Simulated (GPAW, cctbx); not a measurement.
# Structure factors of NaWO₃ by PBE, LDA and RPBE

NaWO₃, cubic, space group Pm3̄m (No. 221); a = 3.915 Å. The same cell was run with PBE, LDA and RPBE in GPAW, and the bars show how far three structure factors of the conventional cell lie from those by PBE. The cell and the atoms were relaxed with PBE first. Core electrons are frozen as in free atoms.

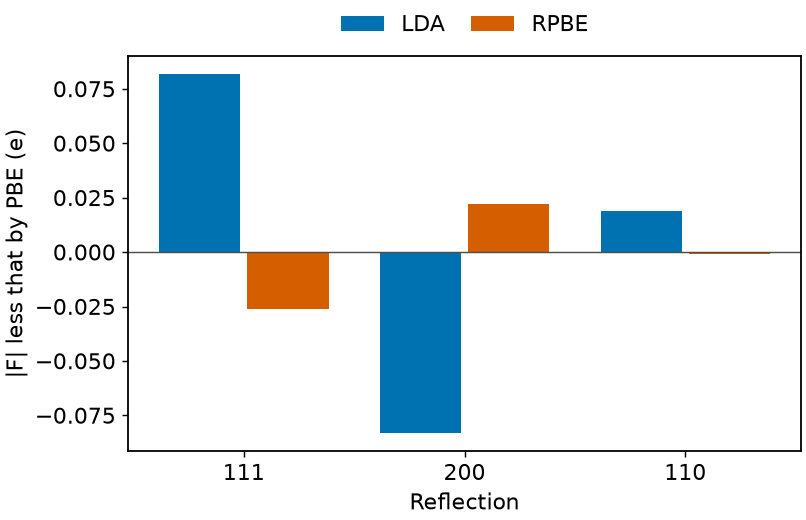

| functional | F(111) (e) | F(200) (e) | F(110) (e) |
| --- | --- | --- | --- |
| PBE | 36.344 | 80.602 | 66.034 |
| LDA | 36.426 | 80.519 | 66.053 |
| RPBE | 36.318 | 80.624 | 66.033 |

The largest difference is −0.083 e, by LDA on 200. For comparison, bonding itself changes |F| of 200 by 0.511 e with PBE, so the choice of functional is a small correction to it. Whether NaWO₃ takes this structure at room conditions isn't tested here.

Unless a measurement is named, the values are calculated.

Wall times of the underlying runs (NaWO3), on shared hosts:

| program | run | level | atoms | k-mesh | cutoff | hardware | runs | wall time |
| --- | --- | --- | --- | --- | --- | --- | --- | --- |
| GPAW | SCF and density | PBE | 5 | 5×5×5 | 550 eV | 4 MPI ranks of Arm Neoverse V1 | 1 | 9.9 s |
| cctbx | structure factors | – | – | – | – | 1 thread of Arm Neoverse V1 | 3 | 0.37 to 0.4 s each |
| GPAW | SCF and density | LDA | 5 | 5×5×5 | 550 eV | 4 MPI ranks of Arm Neoverse V1 | 1 | 9.3 s |
| GPAW | SCF and density | RPBE | 5 | 5×5×5 | 550 eV | 4 MPI ranks of Arm Neoverse V1 | 1 | 10 s |

Each time is that of one step. Some steps read the files of earlier runs, which need not all be listed here.
